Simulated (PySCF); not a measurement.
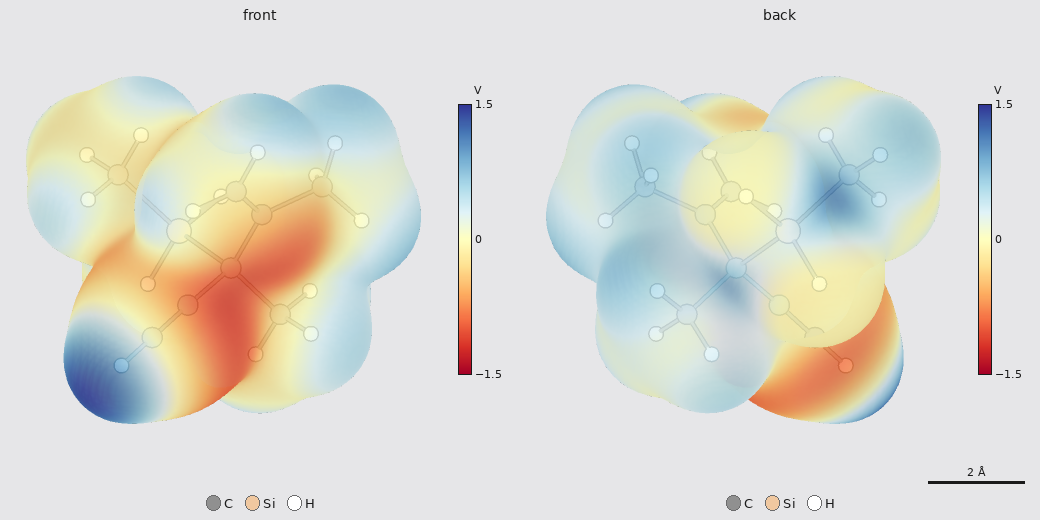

The picture shows: C8H14Si. The molecular electrostatic potential painted on the density surface at 0.002 e/bohr³, seen from the front and from behind; red is negative and blue positive.

Geometry: GFN2-xTB.

The calculation used PBE0/pcSseg-1, SCF density, gas phase, non-relativistic (PySCF).

The calculation's input:

```
{"job": {"kind": "nmr", "xc": "PBE0", "basis": "pcSseg-1"}, "charge": 0, "multiplicity": 1}
C      1.526755     2.118601    -1.336652
C      0.733304     1.303920    -0.960246
C     -0.236014     0.300812    -0.565892
C     -1.422962     0.397837    -1.533057
Si     0.640848    -1.415663    -0.760234
C      2.112678    -1.504763     0.425166
C     -0.647261     0.478394     0.875375
C      0.110398     1.123594     1.751283
C     -1.939291    -0.159925     1.287563
H      2.216110     2.845421    -1.648653
H     -2.123891    -0.419143    -1.384520
H     -1.948187     1.342996    -1.398608
H     -1.065224     0.353779    -2.559674
H     -0.331072    -2.478654    -0.462622
H      1.070608    -1.538315    -2.157762
H      1.791290    -1.432364     1.460074
H      2.811613    -0.694275     0.240620
H      2.647687    -2.441453     0.307445
H     -0.177666     1.219208     2.785075
H      1.038523     1.589302     1.468391
H     -1.982678    -1.195998     0.954816
H     -2.044224    -0.136420     2.369778
H     -2.786097     0.370094     0.852412
```

Run with:

```sh
OMP_NUM_THREADS=1 python probes_run.py task.json out
```

> Where is the surface potential most negative and most positive?

The most negative region (about −1.0 V, or −23 kcal/mol for a unit charge) lies over C1 and C2, the most positive (about +1.4 V, or +32 kcal/mol for a unit charge) over H10.

> How polar is the molecule by this calculation?

Its dipole moment is 0.63 D.

The PBE0/pcSseg-1 NMR shielding run behind this (23 atoms in its input) took 2 min (wall time) on one thread of Arm Neoverse N1, with a peak memory of 1 GiB. The host was shared with other jobs.
